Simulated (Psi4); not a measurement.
# Run report: SF$_{5}$, geometry relaxation (part 1 of 2)

- system: SF$_{5}$, multiplicity 2
- method: r2SCAN/def2-SVP, UKS, dispersion D4 (Psi4 1.11)

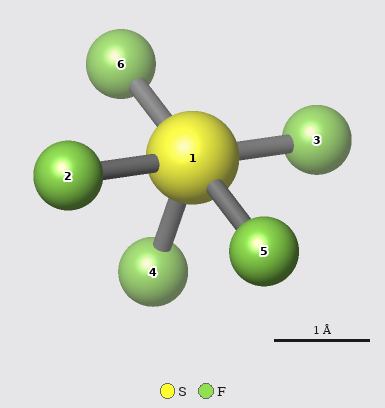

The starting structure (ball-and-stick view, seen at a tilt; atoms are numbered from 1 in the order of the input). Bond lengths as drawn: F–S 1.57 Å.

Input (job.py)
```python
import psi4

psi4.set_memory('1600 MB')
psi4.set_num_threads(1)
psi4.set_output_file('output.dat', False)

molecule = psi4.geometry("""
0 2
S      0.00000000     0.00000000     0.00000000
F      2.20085063     0.02367827     1.97587874
F     -2.20077504    -0.02371606    -1.97597322
F      1.06956609     2.47257435    -1.22098984
F     -1.66156059     1.62304797     1.83122020
F      1.66156059    -1.62308577    -1.83116351
units bohr
symmetry c1
""")

psi4.set_options({
    'basis': 'def2-SVP',
    'reference': 'uks',
    'geom_maxiter': 50,
})

E, wfn = psi4.optimize('R2SCAN-D4', molecule=molecule, return_wfn=True)
print(f'R2SCAN-D4 energy: {E:.10f} Eh')
print(molecule.to_string(dtype='xyz', units='Angstrom'))
```

Hardware: 1 thread of Intel Xeon (Granite Rapids), 64 GiB of memory available, shared host.

Command:
```bash
python job.py
```

Log
```
Psi4 1.11 release

gradient() will perform analytic gradient computation.

   => Loading Basis Set <=

    Name: DEF2-SVP
    Role: ORBITAL
    Keyword: BASIS

   => R2SCAN-D4(BJ,EEQ)ATM: Empirical Dispersion <=

        a1 =       0.515592
        a2 =       5.773429
       alp =      16.000000
        s6 =       1.000000
        s8 =       0.601875
        s9 =       1.000000
        ga =       3.000000
        gc =       2.000000
        wf =       6.000000

         ---------------------------------------------------------
                                   SCF
                              UKS Reference
                        1 Threads,   1525 MiB Core
         ---------------------------------------------------------

  ==> Geometry <==

    Molecular point group: c1
    Full point group: C1

    Geometry (in Bohr), charge = 0, multiplicity = 2:

       Center              X                  Y                   Z               Mass
    ------------   -----------------  -----------------  -----------------  -----------------
         S           -0.160056944908    -0.369974922643     0.182709738934    31.972071174400
         F            2.040793685092    -0.346296652643     2.158588478934    18.998403162730
         F           -2.360831984908    -0.393690982643    -1.793263481066    18.998403162730
         F            0.909509145092     2.102599427357    -1.038280101066    18.998403162730
         F           -1.821617534908     1.253073047357     2.013929938934    18.998403162730
         F            1.501503645092    -1.993060692643    -1.648453771066    18.998403162730

  Running in c1 symmetry.

  Rotational constants: A =      0.12707  B =      0.12707  C =      0.09055 [cm^-1]
  Rotational constants: A =   3809.50943  B =   3809.49323  C =   2714.61865 [MHz]
  Nuclear repulsion =  425.727702298813028

  Charge       = 0
  Multiplicity = 2
  Electrons    = 61
  Nalpha       = 31
  Nbeta        = 30

  ==> Algorithm <==

  SCF Algorithm Type is DF.
  DIIS enabled.
  MOM disabled.
  Fractional occupation disabled.
  Guess Type is SAD.
  Energy threshold   = 1.00e-08
  Density threshold  = 1.00e-08
  Integral threshold = 1.00e-12

  ==> Primary Basis <==

  Basis Set: DEF2-SVP
    Blend: DEF2-SVP
    Number of shells: 38
    Number of basis functions: 88
    Number of Cartesian functions: 94
    Spherical Harmonics?: true
    Max angular momentum: 2

  ==> DFT Potential <==

   => LibXC <=

    Version 7.1.2

   => Composite Functional: R2SCAN-D4BJEEQATM <=

    r2SCAN Meta-GGA XC Functional  (0.1021/acs.jpclett.0c02405)

    Deriv               =              1
    GGA                 =           TRUE
    Meta                =           TRUE

    Exchange Hybrid     =          FALSE
    MP2 Hybrid          =          FALSE

   => Exchange Functionals <=

    1.0000   XC_MGGA_X_R2SCAN

   => Correlation Functionals <=

    1.0000   XC_MGGA_C_R2SCAN

   => LibXC Density Thresholds  <==

    XC_MGGA_C_R2SCAN:  1.00E-15
    XC_MGGA_X_R2SCAN:  1.00E-11

   => Molecular Quadrature <=

    Radial Scheme          =       TREUTLER
    Pruning Scheme         =           NONE
    Nuclear Scheme         =       TREUTLER

    Blocking Scheme        =         OCTREE
    BS radius alpha        =              1
    Pruning alpha          =              1
    Radial Points          =             75
    Spherical Points       =            302
    Total Points           =         128953
    Total Blocks           =           1031
    Max Points             =            256
    Max Functions          =             84
    Weights Tolerance      =       1.00E-15

   => Loading Basis Set <=

    Name: (DEF2-SVP AUX)
    Role: JKFIT
    Keyword: DF_BASIS_SCF

  ==> Integral Setup <==

  DFHelper Memory: AOs need 0.033 GiB; user supplied 0.465 GiB.
  SCF_SUBTYPE=INCORE selected. In-core MEM_DF algorithm will be used.
  Using in-core AOs.

  ==> MemDFJK: Density-Fitted J/K Matrices <==

    J tasked:                   Yes
    K tasked:                    No
    wK tasked:                   No
    Memory [MiB]:               476
    Algorithm:                 Core
    Schwarz Cutoff:           1E-12
    Mask sparsity (%):       1.3171
    Fitting Condition:        1E-10

   => Auxiliary Basis Set <=

  Basis Set: (DEF2-SVP AUX)
    Blend: DEF2-UNIVERSAL-JKFIT
    Number of shells: 163
    Number of basis functions: 513
    Number of Cartesian functions: 620
    Spherical Harmonics?: true
    Max angular momentum: 4

  Cached 100.0% of DFT collocation blocks in 0.652 [GiB].

  Minimum eigenvalue in the overlap matrix is 7.9425329437E-03.
  Reciprocal condition number of the overlap matrix is 2.1394435455E-03.
    Using symmetric orthogonalization.

  ==> Pre-Iterations <==

  SCF Guess: Superposition of Atomic Densities via on-the-fly atomic UHF (no occupation information).

   -------------------------
    Irrep   Nso     Nmo
   -------------------------
     A         88      88
   -------------------------
    Total      88      88
   -------------------------

  ==> Iterations <==

                           Total Energy        Delta E     RMS |[F,P]|

   @DF-UKS iter SAD:  -896.96198195237878   -8.96962e+02   0.00000e+00
   @DF-UKS iter   1:  -896.32718586306362    6.34796e-01   8.36128e-03 DIIS/ADIIS
   @DF-UKS iter   2:  -896.01542404003635    3.11762e-01   1.38546e-02 DIIS/ADIIS
   @DF-UKS iter   3:  -896.50245692105784   -4.87033e-01   5.62185e-04 DIIS/ADIIS
   @DF-UKS iter   4:  -896.50300629976505   -5.49379e-04   3.48245e-04 DIIS/ADIIS
   @DF-UKS iter   5:  -896.50327149740917   -2.65198e-04   1.49497e-04 DIIS/ADIIS
   @DF-UKS iter   6:  -896.50333024962356   -5.87522e-05   1.99882e-05 DIIS
   @DF-UKS iter   7:  -896.50333155019848   -1.30057e-06   4.98657e-06 DIIS
   @DF-UKS iter   8:  -896.50333163697621   -8.67777e-08   6.83257e-07 DIIS
   @DF-UKS iter   9:  -896.50333163906305   -2.08684e-09   1.86157e-07 DIIS
   @DF-UKS iter  10:  -896.50333163928155   -2.18506e-10   4.80283e-08 DIIS
   @DF-UKS iter  11:  -896.50333163928053    1.02318e-12   5.65371e-08 DIIS
   @DF-UKS iter  12:  -896.50333163928940   -8.86757e-12   3.55461e-09 DIIS
  Energy and wave function converged.

  ==> Post-Iterations <==

   Electrons on quadrature grid:
      Nalpha   =   30.9999416963 ; deviation = -5.830e-05
      Nbeta    =   29.9999426906 ; deviation = -5.731e-05
      Ntotal   =   60.9998843869 ; deviation = -1.156e-04

   @Spin Contamination Metric:   2.832071821E-03
   @S^2 Expected:                7.500000000E-01
   @S^2 Observed:                7.528320718E-01
   @S   Expected:                5.000000000E-01
   @S   Observed:                5.000000000E-01

    Orbital Energies [Eh]
    ---------------------

    Alpha Occupied:

       1A    -88.877199     2A    -24.551261     3A    -24.549417
       4A    -24.549416     5A    -24.549322     6A    -24.549178
       7A     -8.172271     8A     -6.123480     9A     -6.123480
      10A     -6.120609    11A     -1.332919    12A     -1.223186
      13A     -1.223183    14A     -1.193255    15A     -1.169751
      16A     -0.760852    17A     -0.614274    18A     -0.614273
      19A     -0.603867    20A     -0.510624    21A     -0.491191
      22A     -0.491190    23A     -0.490457    24A     -0.448962
      25A     -0.423215    26A     -0.423213    27A     -0.422732
      28A     -0.396617    29A     -0.396615    30A     -0.380175
      31A     -0.273441

    Alpha Virtual:

      32A      0.002260    33A      0.109018    34A      0.109022
      35A      0.308237    36A      0.455500    37A      0.455502
      38A      0.497458    39A      0.569432    40A      0.607103
      41A      0.607105    42A      0.837519    43A      0.921742
      44A      1.006464    45A      1.045875    46A      1.045878
      47A      1.116839    48A      1.125285    49A      1.125286
      50A      1.134922    51A      1.139675    52A      1.166836
      53A      1.230237    54A      1.230242    55A      1.241967
      56A      1.402045    57A      1.420192    58A      1.420195
      59A      1.541578    60A      1.583684    61A      1.936700
      62A      1.936710    63A      2.115176    64A      2.927117
      65A      2.939841    66A      2.939842    67A      2.978618
      68A      2.983259    69A      2.986593    70A      2.986594
      71A      2.987493    72A      2.988364    73A      2.999388
      74A      3.008357    75A      3.008361    76A      3.013420
      77A      3.020177    78A      3.103539    79A      3.103541
      80A      3.169694    81A      3.239767    82A      3.239778
      83A      3.275799    84A      3.358404    85A      3.358408
      86A      3.359613    87A      3.640465    88A      3.887170

    Beta Occupied:

       1A    -88.873210     2A    -24.551469     3A    -24.543875
       4A    -24.543873     5A    -24.543796     6A    -24.543641
       7A     -8.169101     8A     -6.120195     9A     -6.120195
      10A     -6.112077    11A     -1.325984    12A     -1.213314
      13A     -1.213312    14A     -1.189840    15A     -1.158712
      16A     -0.742969    17A     -0.605472    18A     -0.605471
      19A     -0.580956    20A     -0.507048    21A     -0.482766
      22A     -0.482766    23A     -0.475242    24A     -0.441858
      25A     -0.417159    26A     -0.417158    27A     -0.412600
      28A     -0.393480    29A     -0.393478    30A     -0.375127

    Beta Virtual:

      31A     -0.174231    32A      0.015074    33A      0.132539
      34A      0.132542    35A      0.329188    36A      0.486177
      37A      0.486179    38A      0.500616    39A      0.601226
      40A      0.620703    41A      0.620706    42A      0.883141
      43A      0.927489    44A      1.009865    45A      1.052791
      46A      1.052793    47A      1.118129    48A      1.135813
      49A      1.135814    50A      1.144663    51A      1.162318
      52A      1.173836    53A      1.237259    54A      1.237263
      55A      1.261903    56A      1.404665    57A      1.423645
      58A      1.423648    59A      1.550814    60A      1.586760
      61A      1.951882    62A      1.951892    63A      2.120048
      64A      2.941122    65A      2.946565    66A      2.946566
      67A      2.985806    68A      2.987778    69A      2.991965
      70A      2.993977    71A      2.993978    72A      2.996714
      73A      3.003071    74A      3.013384    75A      3.013387
      76A      3.021529    77A      3.024147    78A      3.121167
      79A      3.121168    80A      3.184786    81A      3.256246
      82A      3.256257    83A      3.288597    84A      3.367429
      85A      3.368948    86A      3.368952    87A      3.652941
      88A      3.904877

    Final Occupation by Irrep:
              A
    DOCC [    30 ]
    SOCC [     1 ]
    NA   [    31 ]
    NB   [    30 ]

  @DF-UKS Final Energy:  -896.50333163928940

   => Energetics <=

    Nuclear Repulsion Energy =            425.7277022988130284
    One-Electron Energy =               -2090.8855852287392736
    Two-Electron Energy =                 846.6580684702876169
    DFT Exchange-Correlation Energy =     -78.0025169759994412
    Empirical Dispersion Energy =          -0.0010002036512958
    VV10 Nonlocal Energy =                  0.0000000000000000
    Total Energy =                       -896.5033316392893994

  UHF NO Occupations:
  HONO-2 :   29  A 1.9998671
  HONO-1 :   30  A 1.9990214
  HONO-0 :   31  A 1.0000000
  LUNO+0 :   32  A 0.0009786
  LUNO+1 :   33  A 0.0001329
  LUNO+2 :   34  A 0.0001329
  LUNO+3 :   35  A 0.0000824

Computation Completed

Properties will be evaluated at   0.000000,   0.000000,   0.000000 [a0]

Properties computed using the SCF density matrix

 Multipole Moments:

 ------------------------------------------------------------------------------------
     Multipole            Electronic (a.u.)      Nuclear  (a.u.)        Total (a.u.)
 ------------------------------------------------------------------------------------

 L = 1.  Multiply by 2.5417464519 to convert [e a0] to [Debye]
 Dipole X            :          0.0189122           -0.1366985           -0.1177863
 Dipole Y            :          0.0437179           -0.3159814           -0.2722635
 Dipole Z            :         -0.0215823            0.1560454            0.1344631
 Magnitude           :                                                    0.3257013

 ------------------------------------------------------------------------------------

	total time  =         15 seconds =       0.25 minutes

         ------------------------------------------------------------
                                   SCF GRAD
         ------------------------------------------------------------

  ==> Geometry <==

    Molecular point group: c1
    Full point group: C1

    Geometry (in Bohr), charge = 0, multiplicity = 2:

       Center              X                  Y                   Z               Mass
    ------------   -----------------  -----------------  -----------------  -----------------
         S           -0.160056944908    -0.369974922643     0.182709738934    31.972071174400
         F            2.040793685092    -0.346296652643     2.158588478934    18.998403162730
         F           -2.360831984908    -0.393690982643    -1.793263481066    18.998403162730
         F            0.909509145092     2.102599427357    -1.038280101066    18.998403162730
         F           -1.821617534908     1.253073047357     2.013929938934    18.998403162730
         F            1.501503645092    -1.993060692643    -1.648453771066    18.998403162730

  Nuclear repulsion =  425.727702298812972

  ==> Basis Set <==

  Basis Set: DEF2-SVP
    Blend: DEF2-SVP
    Number of shells: 38
    Number of basis functions: 88
    Number of Cartesian functions: 94
    Spherical Harmonics?: true
    Max angular momentum: 2

  ==> DFJKGrad: Density-Fitted SCF Gradients <==

    Gradient:                    1
    J tasked:                  Yes
    K tasked:                   No
    wK tasked:                  No
    Integrals threads:           1
    Memory [MiB]:             1144
    Schwarz Cutoff:          1E-12
    Fitting Condition:       1E-10

   => Auxiliary Basis Set <=

  Basis Set: (DEF2-SVP AUX)
    Blend: DEF2-UNIVERSAL-JKFIT
    Number of shells: 163
    Number of basis functions: 513
    Number of Cartesian functions: 620
    Spherical Harmonics?: true
    Max angular momentum: 4

   => Molecular Quadrature <=

    Radial Scheme          =       TREUTLER
    Pruning Scheme         =           NONE
    Nuclear Scheme         =       TREUTLER

    Blocking Scheme        =         OCTREE
    BS radius alpha        =              1
    Pruning alpha          =              1
    Radial Points          =             75
    Spherical Points       =            302
    Total Points           =         128953
    Total Blocks           =           1031
    Max Points             =            256
    Max Functions          =             84
    Weights Tolerance      =       1.00E-15

  -Total Gradient:
     Atom            X                  Y                   Z
    ------   -----------------  -----------------  -----------------
       1       -0.000229430340    -0.000531850628     0.000264198495
       2       -0.033197778604     0.005402570342    -0.035173949065
       3        0.038287530917     0.006349297342     0.029359548496
       4       -0.010792476948    -0.024940375526     0.012317194972
       5        0.029711037905    -0.020543504127    -0.032609669076
       6       -0.024627743688     0.032302242416     0.026811230188

	total time  =          2 seconds =       0.03 minutes

    			-----------------------------------------

    			 OPTKING 3.0: for geometry optimizations

    			        with contributions from

    			-----------------------------------------

	                            ===> Fragment 1 <==

	 Z (Atomic Numbers)          Masses                          Geom
[... cut ...]
    Nuclear Scheme         =       TREUTLER

    Blocking Scheme        =         OCTREE
    BS radius alpha        =              1
    Pruning alpha          =              1
    Radial Points          =             75
    Spherical Points       =            302
    Total Points           =         129144
    Total Blocks           =           1043
    Max Points             =            256
    Max Functions          =             84
    Weights Tolerance      =       1.00E-15

  ==> Integral Setup <==

  DFHelper Memory: AOs need 0.033 GiB; user supplied 0.471 GiB.
  SCF_SUBTYPE=INCORE selected. In-core MEM_DF algorithm will be used.
  Using in-core AOs.

  ==> MemDFJK: Density-Fitted J/K Matrices <==

    J tasked:                   Yes
    K tasked:                    No
    wK tasked:                   No
    Memory [MiB]:               482
    Algorithm:                 Core
    Schwarz Cutoff:           1E-12
    Mask sparsity (%):       1.3171
    Fitting Condition:        1E-10

   => Auxiliary Basis Set <=
```

The Psi4 run behind this (6 atoms in its input) lasted 1.9 min of wall time on one thread of Intel Xeon 6975P-C (Granite Rapids). The machine was shared with other jobs, which can slow a run.
